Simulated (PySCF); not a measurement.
# C3H12AsIn (SMILES [H][In]([H])([H])<-[As](C)(C)C): what the fields show

```xyz
17

In    0.0282    0.0131   -2.7899
As   -0.0110   -0.0061    0.0029
C     0.7110    1.5749    0.8713
C    -1.7422   -0.1687    0.8714
C     0.9937   -1.4212    0.8766
H     0.6602    1.4837    1.9660
H     0.1371    2.4538    0.5462
H     1.7564    1.7083    0.5600
H    -2.3793    0.6718    0.5624
H    -2.2188   -1.1042    0.5469
H    -1.6351   -0.1682    1.9659
H     0.5998   -2.3943    0.5519
H     2.0465   -1.3527    0.5694
H     0.9211   -1.3388    1.9707
H     1.7639   -0.0118   -2.9612
H    -0.8057    1.5287   -3.0096
H    -0.8544   -1.4690   -3.0407
```

Geometry: PBE0-D3(BJ)/def2-SVP; core potentials replace the inner electrons of In.

Level of theory: CAM-B3LYP/def2-SVPD, SCF density, gas phase, scalar-relativistic core potentials on the heavy atoms in PySCF 2.14.0.

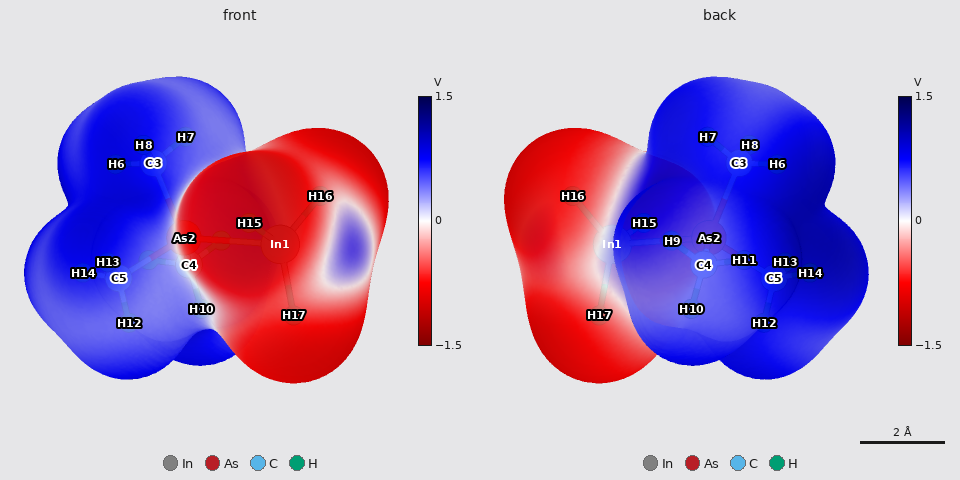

Figure 1. The molecular electrostatic potential painted on the density surface at 0.001 e/bohr³, seen from the front and from behind; the colour scale runs from red (negative) to blue (positive).

### Describe the electrostatic potential map.

The most negative region (about −1.0 V) lies over H15, H16 and H17, the most positive (about +1.1 V) over H6, H11 and H14.

### How polar is the molecule by this calculation?

Its dipole moment is 5.37 D.

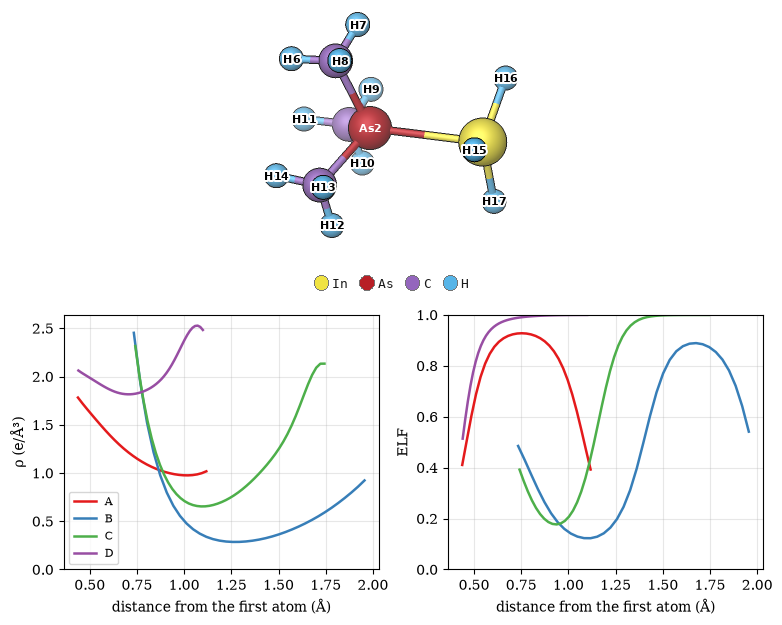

Figure 2. Electron density and ELF along straight lines between neighbouring atoms. The curves leave out the atomic cores. The structure is drawn too.

### Which curve belongs to which contact (C–As, C–H, In–As and In–H)? The first atom named is at distance zero.

Curve A: C–As (1.94 Å): the density is about 0.98 e/Å³ at the midpoint; the ELF peaks at about 0.95 between the atoms: a shared electron pair. Curve B: In–As (2.79 Å): ρ is about 0.31 e/Å³ halfway; the ELF peaks at about 0.90 between the atoms. Curve C: In–H (1.74 Å): the density is about 1.1 e/Å³ at the midpoint; the ELF climbs to about 1 towards the hydrogen. Curve D: C–H (1.10 Å): the density is about 1.9 e/Å³ at the midpoint; the ELF climbs to about 1 towards the hydrogen; a covalent bond by its length.

Cost: the TDDFT CAM-B3LYP/def2-SVPD run behind this (17 atoms in its input) took 71 s (wall time) on one thread of Arm Neoverse V1, with a peak memory of 1.2 GiB. The host was shared with other jobs, which can slow a run.
